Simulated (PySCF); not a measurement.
# C₄H₆N₂O: NMR shifts at several levels of theory, part 2 of 2

PySCF 2.14.0. Atoms count from 0. The steps go on from the part before.

## (5) Shielding tensors: wB97X-D/pcSseg-2

What the job is given:

```
{"job": {"kind": "nmr", "xc": "wB97X-D", "basis": "pcSseg-2", "pop": false}, "charge": 0, "multiplicity": 1}
C     -2.444198    -0.273073    -0.047915
N     -1.053286     0.071015     0.052032
C     -0.515266     1.231582     0.480729
C      0.858647     1.092255     0.398615
C      1.027290    -0.222252    -0.102213
O      2.166649    -0.880793    -0.371992
N     -0.128185    -0.826738    -0.307819
H     -2.666206    -1.150950     0.576566
H     -3.049572     0.575800     0.293979
H     -2.706553    -0.508806    -1.089751
H     -1.133425     2.064280     0.810203
H      1.618881     1.824517     0.660082
H      2.908184    -0.301818    -0.174906
```

Method: GIAO wB97X-D/pcSseg-2 NMR shielding, non-relativistic, gas phase.

Output:

```text
coarse grid: 11280 points
cycle   1  E = -340.6547564868  dE =  1.591e+00  |g| = 6.817e-01  |ddm| = 2.563e+00
cycle   2  E = -340.6549573573  dE = -2.009e-04  |g| = 7.376e-01  |ddm| = 1.040e+00
cycle   3  E = -340.7452728645  dE = -9.032e-02  |g| = 7.363e-02  |ddm| = 5.563e-01
cycle   4  E = -340.7462224674  dE = -9.496e-04  |g| = 3.175e-02  |ddm| = 6.370e-02
cycle   5  E = -340.7464412453  dE = -2.188e-04  |g| = 1.001e-02  |ddm| = 3.051e-02
cycle   6  E = -340.7464623951  dE = -2.115e-05  |g| = 3.417e-03  |ddm| = 1.042e-02
cycle   7  E = -340.7464651512  dE = -2.756e-06  |g| = 1.027e-03  |ddm| = 3.828e-03
final grid: 110256 points
cycle   8  E = -340.7512807493  dE = -2.476e-04  |g| = 7.120e-03  |ddm| = 6.175e-02
cycle   9  E = -340.7512835895  dE = -2.840e-06  |g| = 6.469e-03  |ddm| = 1.006e-02
cycle  10  E = -340.7512916961  dE = -8.107e-06  |g| = 1.362e-03  |ddm| = 4.318e-03
cycle  11  E = -340.7512920341  dE = -3.380e-07  |g| = 5.913e-04  |ddm| = 1.259e-03
cycle  12  E = -340.7512921106  dE = -7.648e-08  |g| = 1.083e-04  |ddm| = 4.877e-04
cycle  13  E = -340.7512921133  dE = -2.707e-09  |g| = 3.439e-05  |ddm| = 1.189e-04
cycle  14  E = -340.7512921137  dE = -4.047e-10  |g| = 9.990e-06  |ddm| = 6.780e-05
converged SCF energy = -340.7512921137

GIAO shielding tensors (ppm)
atom      isotropic    diamagn.    paramagn.     s11        s22        s33       span
  0 C      143.309     239.181     -95.872    119.428    126.254    184.245     64.817
  1 N       54.587     322.750    -268.163    -59.209     89.844    133.125    192.334
  2 C       45.061     259.370    -214.309    -32.281     46.011    121.453    153.733
  3 C       88.418     261.081    -172.663     28.751     87.125    149.377    120.626
  4 C       12.025     251.447    -239.422    -61.922     15.734     82.262    144.184
  5 O      231.157     381.601    -150.444    173.371    252.321    267.777     94.406
  6 N      -46.949     321.082    -368.031   -238.345    -49.165    146.662    385.007
  7 H       27.669      27.898      -0.229     23.847     25.760     33.399      9.552
  8 H       28.156      28.487      -0.330     23.647     27.804     33.018      9.371
  9 H       27.674      27.895      -0.220     23.875     25.732     33.416      9.541
 10 H       24.333      31.732      -7.399     21.972     24.547     26.479      4.506
 11 H       25.929      33.107      -7.177     23.549     26.667     27.573      4.024
 12 H       27.620      31.157      -3.538     19.274     26.634     36.951     17.677
```

Wall time 90 s (8 threads of AMD EPYC (Zen 3), shared host).

Key values: δ C4 172.4, C2 139.4, C3 96.0, C0 41.1, H10 7.02, H11 5.43 ppm.

## (6) Nuclear shieldings: KT2/pcSseg-2

The job, as its differences from that of step 5:

```diff
@@ -1,2 +1,2 @@
-{"job": {"kind": "nmr", "xc": "wB97X-D", "basis": "pcSseg-2", "pop": false}, "charge": 0, "multiplicity": 1}
+{"job": {"kind": "nmr", "xc": "KT2", "basis": "pcSseg-2", "pop": false}, "charge": 0, "multiplicity": 1}
 C     -2.444198    -0.273073    -0.047915
```

With the program's defaults for keys left out, this is: GIAO KT2/pcSseg-2 NMR shielding, non-relativistic, gas phase.

Output:

```text
coarse grid: 11280 points
cycle   1  E = -346.3412530058  dE =  1.198e+00  |g| = 8.047e-01  |ddm| = 2.888e+00
cycle   2  E = -346.0243337986  dE =  3.169e-01  |g| = 1.472e+00  |ddm| = 3.140e+00
cycle   3  E = -346.4507554518  dE = -4.264e-01  |g| = 2.835e-01  |ddm| = 2.674e+00
cycle   4  E = -346.4684739815  dE = -1.772e-02  |g| = 1.070e-01  |ddm| = 2.887e-01
cycle   5  E = -346.4703601098  dE = -1.886e-03  |g| = 5.882e-02  |ddm| = 9.580e-02
cycle   6  E = -346.4711149760  dE = -7.549e-04  |g| = 1.454e-02  |ddm| = 4.859e-02
cycle   7  E = -346.4711566503  dE = -4.167e-05  |g| = 7.157e-03  |ddm| = 1.747e-02
cycle   8  E = -346.4711685092  dE = -1.186e-05  |g| = 2.100e-03  |ddm| = 6.810e-03
cycle   9  E = -346.4711693625  dE = -8.532e-07  |g| = 8.120e-04  |ddm| = 1.939e-03
final grid: 110256 points
cycle  10  E = -346.4925064629  dE = -5.351e-04  |g| = 8.671e-03  |ddm| = 2.896e-01
cycle  11  E = -346.4924928160  dE =  1.365e-05  |g| = 1.066e-02  |ddm| = 1.926e-02
cycle  12  E = -346.4925199518  dE = -2.714e-05  |g| = 2.985e-03  |ddm| = 1.171e-02
cycle  13  E = -346.4925213626  dE = -1.411e-06  |g| = 1.447e-03  |ddm| = 2.704e-03
cycle  14  E = -346.4925218221  dE = -4.595e-07  |g| = 4.515e-04  |ddm| = 1.160e-03
cycle  15  E = -346.4925218601  dE = -3.807e-08  |g| = 1.810e-04  |ddm| = 4.508e-04
cycle  16  E = -346.4925218659  dE = -5.716e-09  |g| = 6.081e-05  |ddm| = 1.616e-04
cycle  17  E = -346.4925218667  dE = -8.064e-10  |g| = 1.695e-05  |ddm| = 5.282e-05
converged SCF energy = -346.4925218667

GIAO shielding tensors (ppm)
atom      isotropic    diamagn.    paramagn.     s11        s22        s33       span
  0 C      141.389     237.747     -96.358    117.164    122.953    184.052     66.888
  1 N       61.042     321.381    -260.339    -36.378     95.623    123.880    160.258
  2 C       57.125     259.710    -202.585     -9.718     62.087    119.005    128.723
  3 C       95.718     263.697    -167.979     43.376     96.411    147.367    103.991
  4 C       21.318     253.417    -232.100    -35.677     21.703     77.927    113.603
  5 O      219.907     379.177    -159.270    161.694    240.937    257.090     95.396
  6 N      -28.753     321.312    -350.064   -200.113    -32.242    146.096    346.208
  7 H       27.396      27.826      -0.430     23.706     25.385     33.097      9.391
  8 H       27.931      28.332      -0.401     23.667     27.488     32.638      8.971
  9 H       27.401      27.830      -0.429     23.730     25.358     33.115      9.385
 10 H       24.319      30.768      -6.449     22.099     24.706     26.152      4.053
 11 H       25.883      31.745      -5.862     23.780     26.282     27.586      3.806
 12 H       27.626      31.239      -3.613     19.647     27.024     36.208     16.561
```

Run time: 65 s. Hardware: 8 threads of AMD EPYC (Zen 3), shared host.

Key values: δ C4 161.0, C2 125.2, C3 86.6, C0 40.9, H10 6.86, H11 5.29 ppm.

## (7) NMR shieldings: HF/pcSseg-2

The job, as its differences from that of step 6:

```diff
@@ -1,2 +1,2 @@
-{"job": {"kind": "nmr", "xc": "KT2", "basis": "pcSseg-2", "pop": false}, "charge": 0, "multiplicity": 1}
+{"job": {"kind": "nmr", "xc": "HF", "basis": "pcSseg-2", "pop": false}, "charge": 0, "multiplicity": 1}
 C     -2.444198    -0.273073    -0.047915
```

Level: GIAO HF/pcSseg-2 NMR shielding, non-relativistic, gas phase.

Output:

```text
final grid: 110256 points
cycle   1  E = -338.6823486473  dE =  2.116e+00  |g| = 6.893e-01  |ddm| = 2.670e+00
cycle   2  E = -338.7771415197  dE = -9.479e-02  |g| = 3.651e-01  |ddm| = 6.563e-01
cycle   3  E = -338.8015999769  dE = -2.446e-02  |g| = 8.893e-02  |ddm| = 2.649e-01
cycle   4  E = -338.8037691492  dE = -2.169e-03  |g| = 2.426e-02  |ddm| = 9.235e-02
cycle   5  E = -338.8039375586  dE = -1.684e-04  |g| = 7.719e-03  |ddm| = 2.757e-02
cycle   6  E = -338.8039621817  dE = -2.462e-05  |g| = 3.208e-03  |ddm| = 9.069e-03
cycle   7  E = -338.8039695100  dE = -7.328e-06  |g| = 1.342e-03  |ddm| = 5.521e-03
cycle   8  E = -338.8039711304  dE = -1.620e-06  |g| = 6.346e-04  |ddm| = 2.660e-03
cycle   9  E = -338.8039714590  dE = -3.286e-07  |g| = 2.164e-04  |ddm| = 1.276e-03
cycle  10  E = -338.8039714930  dE = -3.401e-08  |g| = 9.097e-05  |ddm| = 3.909e-04
cycle  11  E = -338.8039714990  dE = -5.977e-09  |g| = 3.102e-05  |ddm| = 1.757e-04
cycle  12  E = -338.8039714995  dE = -5.625e-10  |g| = 1.119e-05  |ddm| = 5.205e-05
converged SCF energy = -338.8039714995

GIAO shielding tensors (ppm)
atom      isotropic    diamagn.    paramagn.     s11        s22        s33       span
  0 C      153.250     235.472     -82.222    132.321    138.666    188.764     56.444
  1 N       66.774     325.380    -258.606    -63.033    101.315    162.042    225.075
  2 C       45.201     257.813    -212.612    -42.144     42.426    135.321    177.465
  3 C      100.862     259.538    -158.676     38.660    102.749    161.177    122.516
  4 C       18.277     251.117    -232.839    -75.131     28.410    101.553    176.684
  5 O      250.464     382.725    -132.261    196.600    270.941    283.851     87.251
  6 N      -46.767     319.201    -365.968   -262.944    -42.148    164.792    427.736
  7 H       28.007      27.926       0.081     23.913     25.972     34.136     10.223
  8 H       28.474      28.442       0.031     23.626     28.081     33.714     10.088
  9 H       28.014      27.937       0.077     23.944     25.946     34.151     10.207
 10 H       24.265      31.518      -7.253     21.592     24.629     26.574      4.982
 11 H       26.286      33.267      -6.982     23.179     26.893     28.786      5.607
 12 H       27.658      30.983      -3.326     18.429     26.205     38.339     19.910
```

It took 48 s on 8 threads of AMD EPYC (Zen 3), shared host.

This run: δ C4 173.2, C2 146.3, C3 90.6, C0 38.2, H10 7.42, H11 5.40 ppm.

## (8) Side by side: NMR shifts

Shifts (ppm) of some atoms, chosen among heavy atoms and hydrogens apart, with basis size and wall time:

| run | C4 | C2 | H10 | H12 | N6 | N1 | O5 | functions | time |
| --- | --- | --- | --- | --- | --- | --- | --- | --- | --- |
| PBE0/pcSseg-2 | 170.3 | 136.5 | 6.99 | 3.76 | 306.2 | 206.1 | 100.3 | 336 | 75 s |
| PBE/pcSseg-2 | 168.2 | 131.4 | 6.84 | 3.67 | 302.8 | 208.7 | 111.1 | 336 | 57 s |
| wB97X-D/pcSseg-2 | 172.4 | 139.4 | 7.02 | 3.74 | 307.0 | 205.5 | 95.7 | 336 | 90 s |
| KT2/pcSseg-2 | 161.0 | 125.2 | 6.86 | 3.55 | 288.9 | 199.1 | 104.4 | 336 | 65 s |
| HF/pcSseg-2 | 173.2 | 146.3 | 7.42 | 4.02 | 307.5 | 194.0 | 75.9 | 336 | 48 s |

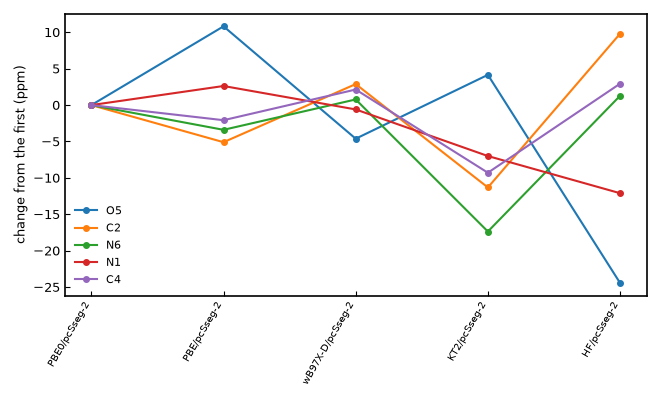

How five of the tabulated atoms move from run to run.

## (9) Outcome

What follows sums up all 2 parts.

```
                                                              quantity                         value
                                                           point group                            Cs
                                  rotational constants (main isotopes)          6.86, 2.21, 1.69 GHz
                                13C shifts against TMS (PBE0/pcSseg-2)  170.3, 136.5, 94.7, 40.9 ppm
1H shifts against TMS (PBE0/pcSseg-2, means over atoms taken as alike)    6.99, 5.40, 3.76, 3.56 ppm
                                15N shifts against NH3 (PBE0/pcSseg-2)              306.2, 206.1 ppm
                                17O shifts against H2O (PBE0/pcSseg-2)                     100.3 ppm
                                              range of the shift of O5             75.9 to 111.1 ppm
```

Single values in the summary come from the first run of each kind that ended normally (PBE0/pcSseg-2), which need not be the best level. The optimisation took 5 steps and gained 0.033 eV; among the close pairs (by a distance rule), C2–H10 changed most, from 1.072 to 1.088 Å. At PBE0/pcSseg-2: The widest tensor belongs to N6: span 385 ppm, with a paramagnetic part of -367 ppm. NICS(1)zz of -26 ppm above the planar ring from N1 marks a diatropic (aromatic) ring current. Across the 5 runs the shift of O5 moves most, between 75.9 (HF/pcSseg-2) and 111.1 ppm (PBE/pcSseg-2).
